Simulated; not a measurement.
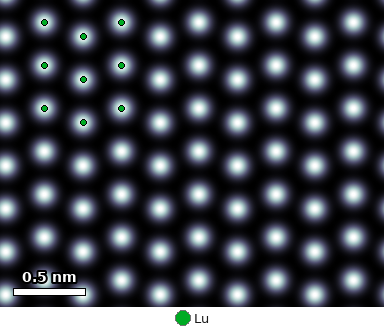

Dark-field STEM-like image of Lu (P6_3/mmc, No. 194) along [100]. Simulation: incoherent imaging, intensity Z^1.8 per atom, probe width 1.30 Å, thin sample. Structure used: the geometry relaxed at fixed volume with DFT r2SCAN, scalar-relativistic, plane waves, PAW.

Coloured dots in one corner mark the columns of the model.

What can be read from this image?

Answer. The columns repeat on a rectangular net of 3.03 × 5.45 Å (plane group p2mg). All columns are alike (Lu). The shortest distance between visible columns is 2.91 Å in projection. Along the beam the structure repeats every 3.50 Å (by the cell; the image doesn't show it).

Cost: a run of the r2SCAN fixed-volume relaxation behind this (2 atoms in its input) took 20 s (wall time) on 2 threads (processor not recorded). The program was a development build.
